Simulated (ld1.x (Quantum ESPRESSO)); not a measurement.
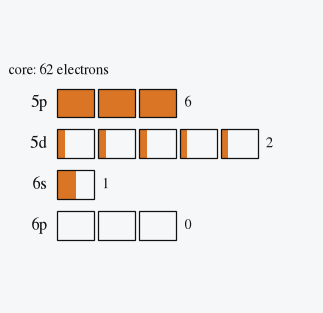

The valence shells of the reference configuration: a box for each of the 2l + 1 orbitals, shaded by the share of the shell that is filled, with the electron count at the right.

**Pseudopotential generation for Hf (part 1 of 2)**

System: hafnium (Hf, Z = 72), core [Kr] 4d10 4f14 5s2, reference valence 5p6 5d2 6s1 6p0 (an ion of charge +1), valence charge 10.
Method: PAW potential, BP86, scalar-relativistic, made with ld1.x (Quantum ESPRESSO) 7.5.

## Input
```
 &input
   title='Hf', zed=72., rel=1, dft='BP', iswitch=3,
   config='[Xe] 4f14 5d2 6s1 6p0',
   nld=3, rlderiv=3.15, eminld=-5.0, emaxld=5.0, deld=0.02
 /
 &inputp
   pseudotype=3, lpaw=.true., tm=.true., lloc=-1, rcloc=1.75,
   nlcc=.true., new_core_ps=.true.,
   which_augfun='BESSEL', rmatch_augfun=2.05,
   file_pseudopw='Hf.UPF', file_wfcaegen='ae.wfc', file_wfcncgen='nc.wfc', file_beta='beta', file_chi='chi', file_wfcusgen='us.wfc'
 /
6
6S  1  0   1.00   0.00  2.70  2.90  0.0
6S  1  0   0.00   0.20  2.70  2.90  0.0
5P  2  1   6.00   0.00  2.50  2.75  0.0
6P  3  1   0.00   0.00  2.50  2.75  0.0
5D  3  2   2.00   0.00  1.90  2.30  0.0
5D  3  2   0.00   0.55  1.90  2.30  0.0
 &test
   configts(1)='5p6 5d2 6s1 6p0'
 /
```

## Input of the test run
```
 &input
   title='Hf', zed=72., rel=1, dft='BP', iswitch=2,
   config='[Xe] 4f14 5d2 6s1 6p0'
 /
 &test
   file_pseudo='Hf.UPF', nconf=8,
   configts(1)='5p6 5d2 6s1 6p0',
   configts(2)='5p6 5d2 6s2 6p0',
   configts(3)='5p6 5d2 6s0 6p0',
   configts(4)='5p6 5d1 6s0 6p0',
   configts(5)='5p6 5d1 6s2 6p0',
   configts(6)='5p6 5d1 6s2 6p1',
   configts(7)='5p6 5d2 6s0 6p1',
   configts(8)='5p6 5d2 6s0 6p2'
 /
```

Hardware: 1 CPU thread, shared host.

Command:
```bash
ld1.x < Hf.in > Hf.out
```

## The program's output
```
     Program LD1 v.7.5
     --------------------------- All-electron run ----------------------------

     Hf
     scalar relativistic calculation

     atomic number is 72.00
     dft =BP   lsd =0 sic =0 latt =0  beta=0.20 tr2=1.0E-14
     Exchange-correlation= BP
                           (   1   1   1   1   0   0   0)
     mesh =1271 r(mesh) =  99.31870 a.u. xmin = -7.00 dx = 0.01250
     1 Ry =  13.60569312 eV, c = 137.03599908

     n l     nl                  e(Ry)          e(Ha)          e(eV)
     1 0     1S 1( 2.00)     -4799.7584     -2399.8792    -65304.0401
     2 0     2S 1( 2.00)      -821.2554      -410.6277    -11173.7485
     2 1     2P 1( 6.00)      -721.1366      -360.5683     -9811.5636
     3 0     3S 1( 2.00)      -187.5314       -93.7657     -2551.4953
     3 1     3P 1( 6.00)      -157.6245       -78.8123     -2144.5911
     4 0     4S 1( 2.00)       -38.1930       -19.0965      -519.6419
     4 1     4P 1( 6.00)       -28.3829       -14.1914      -386.1685
     3 2     3D 1(10.00)      -122.2357       -61.1178     -1663.1010
     5 0     5S 1( 2.00)        -5.4463        -2.7231       -74.1001
     5 1     5P 1( 6.00)        -3.1350        -1.5675       -42.6545
     4 2     4D 1(10.00)       -15.7091        -7.8546      -213.7339
     4 3     4F 1(14.00)        -1.7576        -0.8788       -23.9128
     5 2     5D 1( 2.00)        -0.6895        -0.3447        -9.3808
     6 0     6S 1( 1.00)        -0.8217        -0.4109       -11.1802
     6 1     6P 1( 0.00)        -0.4765        -0.2383        -6.4836

     final scf error:  7.6E-15 reached in  41 iterations

     Etot =  -30159.680793 Ry,  -15079.840397 Ha, -410343.361558 eV

     Ekin =   33050.190123 Ry,   16525.095062 Ha,  449670.744476 eV
     Encl =  -74368.083542 Ry,  -37184.041771 Ha,-1011829.322823 eV
     Eh   =   11776.866748 Ry,    5888.433374 Ha,  160232.434923 eV
     Exc  =    -618.654122 Ry,    -309.327061 Ha,   -8417.218133 eV

     normalization and overlap integrals

     s(1S/1S) =  1.000000  <r> =   0.0190  <r2> =    0.0005  r(max) =   0.0120
     s(2S/2S) =  1.000000  <r> =   0.0804  <r2> =    0.0076  r(max) =   0.0679
     s(2P/2P) =  1.000000  <r> =   0.0717  <r2> =    0.0063  r(max) =   0.0556
     s(3S/3S) =  1.000000  <r> =   0.2086  <r2> =    0.0498  r(max) =   0.1917
     s(3P/3P) =  1.000000  <r> =   0.2085  <r2> =    0.0504  r(max) =   0.1893
     s(4S/4S) =  1.000000  <r> =   0.4682  <r2> =    0.2475  r(max) =   0.4375
     s(4P/4P) =  1.000000  <r> =   0.4976  <r2> =    0.2818  r(max) =   0.4599
     s(3D/3D) =  1.000000  <r> =   0.1890  <r2> =    0.0419  r(max) =   0.1550
     s(5S/5S) =  1.000000  <r> =   1.1348  <r2> =    1.4496  r(max) =   1.0109
     s(5P/5P) =  1.000000  <r> =   1.3418  <r2> =    2.0480  r(max) =   1.1599
     s(4D/4D) =  1.000000  <r> =   0.5352  <r2> =    0.3323  r(max) =   0.4716
     s(4F/4F) =  1.000000  <r> =   0.6771  <r2> =    0.5946  r(max) =   0.4542
     s(5D/5D) =  1.000000  <r> =   2.2748  <r2> =    6.2297  r(max) =   1.6667
     s(6S/6S) =  1.000000  <r> =   3.1844  <r2> =   11.4126  r(max) =   2.7825
     s(6P/6P) =  1.000000  <r> =   4.1430  <r2> =   19.3896  r(max) =   3.6177

     ------------------------ End of All-electron run ------------------------

     --------------------- Generating PAW atomic setup --------------------

      Generating local potential from pseudized AE potential:
      Matching radius rcloc =   1.7500

      Local pseudo, rcloc= 1.730 Estimated cut-off energy=     8.14 Ry

      Computing core charge for nlcc:

       r > 1.00 : true rho core
      Core charge pseudized with two Bessel functions
      Integrated core pseudo-charge :  22.31
      Wfc-us  6S rcutus= 2.925  Estimated cut-off energy=     5.30 Ry
      Wfc-us  6S rcutus= 2.925  Estimated cut-off energy=     7.24 Ry
      Wfc-us  5P rcutus= 2.782  Estimated cut-off energy=    11.55 Ry
      Wfc-us  6P rcutus= 2.782  Estimated cut-off energy=     8.96 Ry
      Wfc-us  5D rcutus= 2.278  Estimated cut-off energy=    21.97 Ry
      Wfc-us  5D rcutus= 2.278  Estimated cut-off energy=    29.74 Ry

     Required augmentation: BESSEL   radius:    2.050000
     Suggested rho cutoff for augmentation:  23.37 Ry

     Estimated PAW energy = -667.203418 Ryd

     The PAW screened D coefficients
     1.25282     1.21606     0.00000     0.00000     0.00000     0.00000
     1.21606     1.19084     0.00000     0.00000     0.00000     0.00000
     0.00000     0.00000    -1.96655    -0.45879     0.00000     0.00000
     0.00000     0.00000    -0.45879     0.10119     0.00000     0.00000
     0.00000     0.00000     0.00000     0.00000     0.01964     0.05708
     0.00000     0.00000     0.00000     0.00000     0.05708     0.08107

     The PAW descreened D coefficients (US)
    -0.05396    -0.05024     0.00000     0.00000     0.00000     0.00000
    -0.05024    -0.03739     0.00000     0.00000     0.00000     0.00000
     0.00000     0.00000     4.01778     1.41468     0.00000     0.00000
     0.00000     0.00000     1.41468     0.31890     0.00000     0.00000
     0.00000     0.00000     0.00000     0.00000     0.61760     0.56033
     0.00000     0.00000     0.00000     0.00000     0.56033     0.50039

     ------------------- End of pseudopotential generation -------------------

     --------------------------- All-electron run ----------------------------

     Hf
     scalar relativistic calculation

     atomic number is 72.00
     dft = SLA  PZ   B88  P86   lsd =0 sic =0 latt =0  beta=0.20 tr2=1.0E-14
     Exchange-correlation=  SLA  PZ   B88  P86
                           (   1   1   1   1   0   0   0)
     mesh =1271 r(mesh) =  99.31870 a.u. xmin = -7.00 dx = 0.01250
     1 Ry =  13.60569312 eV, c = 137.03599908

     n l     nl                  e(Ry)          e(Ha)          e(eV)
     1 0     1S 1( 2.00)     -4799.7584     -2399.8792    -65304.0401
     2 0     2S 1( 2.00)      -821.2554      -410.6277    -11173.7485
     2 1     2P 1( 6.00)      -721.1366      -360.5683     -9811.5636
     3 0     3S 1( 2.00)      -187.5314       -93.7657     -2551.4953
     3 1     3P 1( 6.00)      -157.6245       -78.8123     -2144.5911
     4 0     4S 1( 2.00)       -38.1930       -19.0965      -519.6419
     4 1     4P 1( 6.00)       -28.3829       -14.1914      -386.1685
     3 2     3D 1(10.00)      -122.2357       -61.1178     -1663.1010
     5 0     5S 1( 2.00)        -5.4463        -2.7231       -74.1001
     5 1     5P 1( 6.00)        -3.1350        -1.5675       -42.6545
     4 2     4D 1(10.00)       -15.7091        -7.8546      -213.7339
     4 3     4F 1(14.00)        -1.7576        -0.8788       -23.9128
     5 2     5D 1( 2.00)        -0.6895        -0.3447        -9.3808
     6 0     6S 1( 1.00)        -0.8217        -0.4109       -11.1802
     6 1     6P 1( 0.00)        -0.4765        -0.2383        -6.4836

     final scf error:  7.6E-15 reached in  41 iterations

     Etot =  -30159.680793 Ry,  -15079.840397 Ha, -410343.361558 eV

     Ekin =   33050.190123 Ry,   16525.095062 Ha,  449670.744476 eV
     Encl =  -74368.083542 Ry,  -37184.041771 Ha,-1011829.322823 eV
     Eh   =   11776.866748 Ry,    5888.433374 Ha,  160232.434923 eV
     Exc  =    -618.654122 Ry,    -309.327061 Ha,   -8417.218133 eV

     normalization and overlap integrals

     s(1S/1S) =  1.000000  <r> =   0.0190  <r2> =    0.0005  r(max) =   0.0120
     s(2S/2S) =  1.000000  <r> =   0.0804  <r2> =    0.0076  r(max) =   0.0679
     s(2P/2P) =  1.000000  <r> =   0.0717  <r2> =    0.0063  r(max) =   0.0556
     s(3S/3S) =  1.000000  <r> =   0.2086  <r2> =    0.0498  r(max) =   0.1917
     s(3P/3P) =  1.000000  <r> =   0.2085  <r2> =    0.0504  r(max) =   0.1893
     s(4S/4S) =  1.000000  <r> =   0.4682  <r2> =    0.2475  r(max) =   0.4375
     s(4P/4P) =  1.000000  <r> =   0.4976  <r2> =    0.2818  r(max) =   0.4599
     s(3D/3D) =  1.000000  <r> =   0.1890  <r2> =    0.0419  r(max) =   0.1550
     s(5S/5S) =  1.000000  <r> =   1.1348  <r2> =    1.4496  r(max) =   1.0109
     s(5P/5P) =  1.000000  <r> =   1.3418  <r2> =    2.0480  r(max) =   1.1599
     s(4D/4D) =  1.000000  <r> =   0.5352  <r2> =    0.3323  r(max) =   0.4716
     s(4F/4F) =  1.000000  <r> =   0.6771  <r2> =    0.5946  r(max) =   0.4542
     s(5D/5D) =  1.000000  <r> =   2.2748  <r2> =    6.2297  r(max) =   1.6667
     s(6S/6S) =  1.000000  <r> =   3.1844  <r2> =   11.4126  r(max) =   2.7825
     s(6P/6P) =  1.000000  <r> =   4.1430  <r2> =   19.3896  r(max) =   3.6177

     ------------------------ End of All-electron run ------------------------

     Computing logarithmic derivative in   3.13335
     Computing logarithmic derivative in   3.13335
     Computing the partial wave expansion
     R is outside the sphere for l=    0 j= 0.00
     R is outside the sphere for l=    0 j= 0.00
     R is outside the sphere for l=    1 j= 0.00
     R is outside the sphere for l=    1 j= 0.00
     R is outside the sphere for l=    2 j= 0.00
     R is outside the sphere for l=    2 j= 0.00

     ---------------------- Testing the pseudopotential ----------------------

     Hf
     scalar relativistic calculation

     atomic number is 72.00   valence charge is 10.00
     dft = SLA  PZ   B88  P86   lsd =0 sic =0 latt =0  beta=0.20 tr2=1.0E-14
     mesh =1271 r(mesh) =  99.31870 xmin = -7.00 dx = 0.01250

     n l     nl             e AE (Ry)        e PS (Ry)    De AE-PS (Ry)
     2 1     5P   1( 6.00)       -3.13505       -3.13505       -0.00000
     3 2     5D   1( 2.00)       -0.68947       -0.68947        0.00000
     1 0     6S   1( 1.00)       -0.82173       -0.82173        0.00000
     3 1     6P   1( 0.00)       -0.47653       -0.47653       -0.00000

     eps = 1.6E-15  iter =  4

     Etot =  -30159.680793 Ry,  -15079.840397 Ha, -410343.361558 eV
     Etotps =  -667.203405 Ry,    -333.601702 Ha,   -9077.764773 eV

     Ekin =     140.326822 Ry,      70.163411 Ha,    1909.243680 eV
     Encl =    -232.139369 Ry,    -116.069684 Ha,   -3158.417015 eV
     Ehrt =      43.263260 Ry,      21.631630 Ha,     588.626635 eV
     Ecxc =    -618.654118 Ry,    -309.327059 Ha,   -8417.218073 eV
     (Ecc =     -60.881539 Ry,     -30.440770 Ha,    -828.335542 eV)

     ---------------------- End of pseudopotential test ----------------------
```

## Output of the test run (extracts)
```
     ---------------------- Testing the pseudopotential ----------------------

     Hf
     scalar relativistic calculation

     atomic number is 72.00   valence charge is 10.00
     dft =SLA  PZ   B88  P86   lsd =0 sic =0 latt =0  beta=0.20 tr2=1.0E-14
     mesh =1271 r(mesh) =  99.31870 xmin = -7.00 dx = 0.01250

     n l     nl             e AE (Ry)        e PS (Ry)    De AE-PS (Ry)
     2 1     5P   1( 6.00)       -3.13505       -3.13505       -0.00000
     3 2     5D   1( 2.00)       -0.68947       -0.68947        0.00000
     1 0     6S   1( 1.00)       -0.82173       -0.82173        0.00000
     3 1     6P   1( 0.00)       -0.47653       -0.47653       -0.00000

     eps = 3.6E-17  iter =  4

     Etot =  -30159.680794 Ry,  -15079.840397 Ha, -410343.361570 eV
     Etotps =  -667.203404 Ry,    -333.601702 Ha,   -9077.764768 eV

     Ekin =     140.326822 Ry,      70.163411 Ha,    1909.243680 eV
     Encl =    -232.139368 Ry,    -116.069684 Ha,   -3158.417009 eV
     Ehrt =      43.263260 Ry,      21.631630 Ha,     588.626634 eV
     Ecxc =    -618.654118 Ry,    -309.327059 Ha,   -8417.218073 eV
     (Ecc =     -60.881539 Ry,     -30.440770 Ha,    -828.335542 eV)

     ---------------------- End of pseudopotential test ----------------------

     ---------------------- Testing the pseudopotential ----------------------

     Hf
     scalar relativistic calculation

     atomic number is 72.00   valence charge is 10.00
     dft =SLA  PZ   B88  P86   lsd =0 sic =0 latt =0  beta=0.20 tr2=1.0E-14
     mesh =1271 r(mesh) =  99.31870 xmin = -7.00 dx = 0.01250

     n l     nl             e AE (Ry)        e PS (Ry)    De AE-PS (Ry)
     2 1     5P   1( 6.00)       -2.62221       -2.62114       -0.00106
     3 2     5D   1( 2.00)       -0.20745       -0.20709       -0.00036
     1 0     6S   1( 2.00)       -0.38593       -0.38627        0.00034
     3 1     6P   1( 0.00)       -0.10853       -0.10841       -0.00011

     eps = 4.8E-15  iter = 13

     Etot =  -30160.279949 Ry,  -15080.139975 Ha, -410351.513491 eV
     Etotps =  -667.803048 Ry,    -333.901524 Ha,   -9085.923335 eV
     dEtot_ae =      -0.599155 Ry
     dEtot_ps =      -0.599644 Ry,   Delta E=       0.000488 Ry

     Ekin =     140.886872 Ry,      70.443436 Ha,    1916.863540 eV
     Encl =    -237.754624 Ry,    -118.877312 Ha,   -3234.816448 eV
     Ehrt =      48.061108 Ry,      24.030554 Ha,     653.904693 eV
     Ecxc =    -618.996404 Ry,    -309.498202 Ha,   -8421.875121 eV
     (Ecc =     -60.881539 Ry,     -30.440770 Ha,    -828.335542 eV)

     ---------------------- End of pseudopotential test ----------------------

     ---------------------- Testing the pseudopotential ----------------------

     Hf
     scalar relativistic calculation

     atomic number is 72.00   valence charge is 10.00
     dft =SLA  PZ   B88  P86   lsd =0 sic =0 latt =0  beta=0.20 tr2=1.0E-14
     mesh =1271 r(mesh) =  99.31870 xmin = -7.00 dx = 0.01250

     n l     nl             e AE (Ry)        e PS (Ry)    De AE-PS (Ry)
     2 1     5P   1( 6.00)       -3.72899       -3.73151        0.00252
     3 2     5D   1( 2.00)       -1.23648       -1.23751        0.00103
     1 0     6S   1( 0.00)       -1.29058       -1.28872       -0.00186
     3 1     6P   1( 0.00)       -0.87673       -0.87662       -0.00011

     eps = 4.7E-15  iter =  9

     Etot =  -30158.625490 Ry,  -15079.312745 Ha, -410329.003424 eV
     Etotps =  -666.148443 Ry,    -333.074222 Ha,   -9063.411297 eV
     dEtot_ae =       1.055304 Ry
     dEtot_ps =       1.054961 Ry,   Delta E=       0.000344 Ry

     Ekin =     139.203497 Ry,      69.601749 Ha,    1893.960066 eV
     Encl =    -225.322256 Ry,    -112.661128 Ha,   -3065.665475 eV
     Ehrt =      38.250989 Ry,      19.125494 Ha,     520.431213 eV
     Ecxc =    -618.280673 Ry,    -309.140336 Ha,   -8412.137100 eV
     (Ecc =     -60.881539 Ry,     -30.440770 Ha,    -828.335542 eV)

     ---------------------- End of pseudopotential test ----------------------

     ---------------------- Testing the pseudopotential ----------------------

     Hf
     scalar relativistic calculation

     atomic number is 72.00   valence charge is 10.00
     dft =SLA  PZ   B88  P86   lsd =0 sic =0 latt =0  beta=0.20 tr2=1.0E-14
     mesh =1271 r(mesh) =  99.31870 xmin = -7.00 dx = 0.01250

     n l     nl             e AE (Ry)        e PS (Ry)    De AE-PS (Ry)
     2 1     5P   1( 6.00)       -4.60219       -4.62322        0.02103  !
     3 2     5D   1( 1.00)       -1.99650       -2.00737        0.01087  !
     1 0     6S   1( 0.00)       -1.89047       -1.89347        0.00300
     3 1     6P   1( 0.00)       -1.38975       -1.39450        0.00475

     eps = 2.4E-15  iter =  9

     Etot =  -30157.017764 Ry,  -15078.508882 Ha, -410307.129206 eV
     Etotps =  -664.535343 Ry,    -332.267671 Ha,   -9041.463943 eV
     dEtot_ae =       2.663030 Ry
     dEtot_ps =       2.668061 Ry,   Delta E=      -0.005032 Ry

     Ekin =     135.960814 Ry,      67.980407 Ha,    1849.841113 eV
     Encl =    -214.610080 Ry,    -107.305040 Ha,   -2919.918894 eV
     Ehrt =      31.569929 Ry,      15.784965 Ha,     429.530768 eV
     Ecxc =    -617.456006 Ry,    -308.728003 Ha,   -8400.916930 eV
     (Ecc =     -60.881539 Ry,     -30.440770 Ha,    -828.335542 eV)

     ---------------------- End of pseudopotential test ----------------------

     ---------------------- Testing the pseudopotential ----------------------

     Hf
     scalar relativistic calculation

     atomic number is 72.00   valence charge is 10.00
     dft =SLA  PZ   B88  P86   lsd =0 sic =0 latt =0  beta=0.20 tr2=1.0E-14
     mesh =1271 r(mesh) =  99.31870 xmin = -7.00 dx = 0.01250

     n l     nl             e AE (Ry)        e PS (Ry)    De AE-PS (Ry)
     2 1     5P   1( 6.00)       -3.29624       -3.30315        0.00691  !
     3 2     5D   1( 1.00)       -0.79663       -0.79935        0.00272
     1 0     6S   1( 2.00)       -0.88422       -0.88539        0.00117
     3 1     6P   1( 0.00)       -0.51637       -0.51653        0.00016

     eps = 4.5E-15  iter =  9

     Etot =  -30159.791258 Ry,  -15079.895629 Ha, -410344.864504 eV
     Etotps =  -667.313700 Ry,    -333.656850 Ha,   -9079.265423 eV
     dEtot_ae =      -0.110464 Ry
     dEtot_ps =      -0.110296 Ry,   Delta E=      -0.000168 Ry

     Ekin =     139.876435 Ry,      69.938217 Ha,    1903.115850 eV
     Encl =    -230.742842 Ry,    -115.371421 Ha,   -3139.416299 eV
     Ehrt =      41.942799 Ry,      20.971399 Ha,     570.660849 eV
     Ecxc =    -618.390092 Ry,    -309.195046 Ha,   -8413.625822 eV
     (Ecc =     -60.881539 Ry,     -30.440770 Ha,    -828.335542 eV)

     ---------------------- End of pseudopotential test ----------------------

     ---------------------- Testing the pseudopotential ----------------------

     Hf
     scalar relativistic calculation

     atomic number is 72.00   valence charge is 10.00
     dft =SLA  PZ   B88  P86   lsd =0 sic =0 latt =0  beta=0.20 tr2=1.0E-14
     mesh =1271 r(mesh) =  99.31870 xmin = -7.00 dx = 0.01250

     n l     nl             e AE (Ry)        e PS (Ry)    De AE-PS (Ry)
     2 1     5P   1( 6.00)       -2.86320       -2.86928        0.00608  !
     3 2     5D   1( 1.00)       -0.37572       -0.37776        0.00204
     1 0     6S   1( 2.00)       -0.49190       -0.49256        0.00066
     3 1     6P   1( 1.00)       -0.17564       -0.17551       -0.00013

     eps = 1.7E-15  iter = 11

     Etot =  -30160.132824 Ry,  -15080.066412 Ha, -410349.511747 eV
     Etotps =  -667.655361 Ry,    -333.827680 Ha,   -9083.913953 eV
     dEtot_ae =      -0.452030 Ry
     dEtot_ps =      -0.451957 Ry,   Delta E=      -0.000073 Ry

     Ekin =     140.305831 Ry,      70.152915 Ha,    1908.958075 eV
     Encl =    -235.281592 Ry,    -117.640796 Ha,   -3201.169144 eV
     Ehrt =      46.002599 Ry,      23.001300 Ha,     625.897249 eV
     Ecxc =    -618.682198 Ry,    -309.341099 Ha,   -8417.600132 eV
     (Ecc =     -60.881539 Ry,     -30.440770 Ha,    -828.335542 eV)

     ---------------------- End of pseudopotential test ----------------------
```

(Continued in part 2.) Outcome of the run: generated, with a ghost state.

The calculation behind this took 3.1 s of wall time on one thread (processor not recorded).
